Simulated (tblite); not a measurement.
# BSiPH3OF (SMILES FB1OP[SiH2]1) at GFN1-xTB

What is the vertical singlet–triplet gap of BSiPH3OF at GFN1-xTB? 

The calculation is run with tblite 0.8.0.

33 further runs of the same task are left out: 33 set aside as unsound or not needed.

### Step 1. The structure to begin with

BSiPH3OF has 8 atoms, charge 0, and is taken as a singlet. As SMILES, `FB1OP[SiH2]1`. Geometry: relaxed at GFN2-xTB.

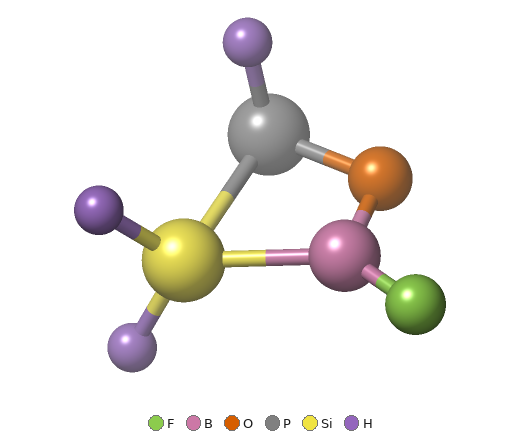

Viewed from a chosen angle; fluorine green, boron pink, oxygen orange, phosphorus grey, silicon yellow, hydrogen purple.

### Step 2. Energy and gradient at GFN1-xTB

File xtb_job.py:

```python
import json
import numpy as np
from tblite.interface import Calculator

symbols = ["F", "B", "O", "P", "Si", "H", "H", "H"]
numbers = np.array([9, 5, 8, 15, 14, 1, 1, 1])
positions = np.array([  # bohr
    [0.366834, 4.668701, 1.046549],
    [-0.094165, 2.234393, 0.726978],
    [-1.217702, 0.905821, 2.583823],
    [-1.617832, -2.157103, 1.537481],
    [0.386846, -0.391589, -1.923628],
    [0.597815, -3.060959, 2.675304],
    [2.829336, -1.584327, -2.495818],
    [-1.251112, -0.614936, -4.150708],
])

calc = Calculator("GFN1-xTB", numbers, positions, charge=0, uhf=0)
calc.set("verbosity", 0)
calc.set("accuracy", 0.1)
calc.add("spin-polarization", 1.0)
res = calc.singlepoint()

print(f"Total energy: {res.get('energy') * 27.211386:.8f} eV")
eps = np.atleast_2d(res.get("orbital-energies")) * 27.211386
occ = np.atleast_2d(res.get("orbital-occupations"))
filled = occ.sum(axis=0) if eps.shape[0] == 1 else occ[0]
homo = np.nonzero(filled > 0.5)[0].max()
print(f"HOMO {eps[0, homo]:.4f} eV")
if homo + 1 < eps.shape[1]:
    print(f"LUMO {eps[0, homo + 1]:.4f} eV, gap {eps[0, homo + 1] - eps[0, homo]:.4f} eV")
mu = res.get("dipole") * 2.541746
print(f"dipole: {np.linalg.norm(mu):.4f} D, components " + " ".join(f"{c:.4f}" for c in mu))
q = res.get("charges")
g = res.get("gradient")
print("atom     charge      dE/dx        dE/dy        dE/dz   (Eh/bohr)")
for i, s in enumerate(symbols):
    print(f"{s:<2}{i + 1:<3} {q[i]:9.4f} {g[i, 0]:12.7f} {g[i, 1]:12.7f} {g[i, 2]:12.7f}")
print(f"gradient norm {np.linalg.norm(g):.6f} Eh/bohr")
out = {k: np.asarray(res.get(k)).tolist() for k in ("energy", "gradient", "charges", "dipole", "orbital-energies", "orbital-occupations")}
out.update(symbols=symbols, positions=(positions * 0.529177210903).tolist())
json.dump(out, open("results.json", "w"))
```

The run is started by

```bash
$ python xtb_job.py
```

Log:

```text
Total energy: -474.41739049 eV
HOMO -10.8377 eV
LUMO -7.7026 eV, gap 3.1351 eV
dipole: 3.0511 D, components 1.4991 -1.3453 -2.2918
atom     charge      dE/dx        dE/dy        dE/dz   (Eh/bohr)
F 1     -0.2914   -0.0020242   -0.0176587   -0.0053150
B 2      0.5252   -0.0119508   -0.0101138    0.0222706
O 3     -0.4219    0.0082580    0.0124983   -0.0120643
P 4      0.0812    0.0060015    0.0048376    0.0015880
Si5      0.1916    0.0077334    0.0161752   -0.0111013
H 6      0.0413   -0.0039339    0.0022883   -0.0027422
H 7     -0.0630    0.0020086   -0.0051802    0.0053194
H 8     -0.0629   -0.0060926   -0.0028467    0.0020448
gradient norm 0.045811 Eh/bohr
```

It took 0.4 s on 1 thread of Intel Xeon at 2.50GHz (Skylake/Cascade Lake), shared host.

### Step 3. The triplet, same level

File input.xyz:

```xyz
8

F      0.194120     2.470570     0.553810
B     -0.049830     1.182390     0.384700
O     -0.644380     0.479340     1.367300
P     -0.856120    -1.141490     0.813600
Si     0.204710    -0.207220    -1.017940
H      0.316350    -1.619790     1.415710
H      1.497220    -0.838390    -1.320730
H     -0.662060    -0.325410    -2.196460
```

File script.py:

```python
# GFN1-xTB energy and gradient with ASE
import json
import numpy as np
from ase.io import read
from tblite.ase import TBLite
from ase.units import Debye

atoms = read("input.xyz")
start = atoms.get_positions()

atoms.calc = TBLite(
    method="GFN1-xTB",
    charge=0,
    multiplicity=3,
    accuracy=0.1,
    spin_polarization=1.0,
    verbosity=0,
)
print(f"Potential energy: {atoms.get_potential_energy():.6f} eV")
print(f"Dipole: {np.linalg.norm(atoms.get_dipole_moment()) / Debye:.4f} D")
for a, q in zip(atoms, atoms.get_charges()):
    print(f"{a.symbol}{a.index + 1} {q:+.4f}")
print("Forces (eV/angstrom):")
for a, F in zip(atoms, atoms.get_forces()):
    print(f"{a.symbol:<2} {F[0]:11.6f} {F[1]:11.6f} {F[2]:11.6f}")
json.dump(dict(energy=atoms.get_potential_energy(), forces=atoms.get_forces().tolist(), dipole=atoms.get_dipole_moment().tolist(), charges=atoms.get_charges().tolist(),
               symbols=atoms.get_chemical_symbols(), start=start.tolist(), final=atoms.positions.tolist()), open("results.json", "w"))
```

The run is started by

```bash
$ python script.py
```

Log:

```text
Potential energy: -471.131762 eV
Dipole: 3.6940 D
F1 -0.2978
B2 +0.4783
O3 -0.4467
P4 +0.1584
Si5 +0.2090
H6 +0.0443
H7 -0.0731
H8 -0.0725
Forces (eV/angstrom):
F     0.371530    1.436913    0.099424
B     0.909565   -0.466125   -2.479363
O    -1.332866   -1.276367    2.748436
P    -0.185945   -0.165674   -0.264700
Si   -0.096630    0.750364   -0.009184
H     0.143699    0.013641    0.480064
H    -0.102479   -0.126757   -0.349016
H     0.293126   -0.165996   -0.225662
```

Run time: 1.6 s. Hardware: 1 thread of Intel Xeon at 2.50GHz (Skylake/Cascade Lake), shared host; peak memory 0.09 GiB.

### Step 4. What came out

Level: GFN1-xTB.

```
                                        quantity         value
                           singlet: total energy  -17.43452 Eh
                          singlet: dipole moment        3.05 D
                            singlet: HOMO energy     -10.84 eV
                            singlet: LUMO energy      -7.70 eV
                          singlet: HOMO–LUMO gap       3.14 eV
               singlet: largest force on an atom    1.400 eV/Å
                           triplet: total energy  -17.31377 Eh
                          triplet: dipole moment        3.69 D
               triplet: largest force on an atom    3.311 eV/Å
vertical energy of the triplet above the singlet      3.286 eV
```

**Reading.** At this shape the triplet lies 3.29 eV (317 kJ/mol) above the singlet. The largest force (singlet) is 1.40 eV/Å: the shape isn't a stationary point for this species at this level.
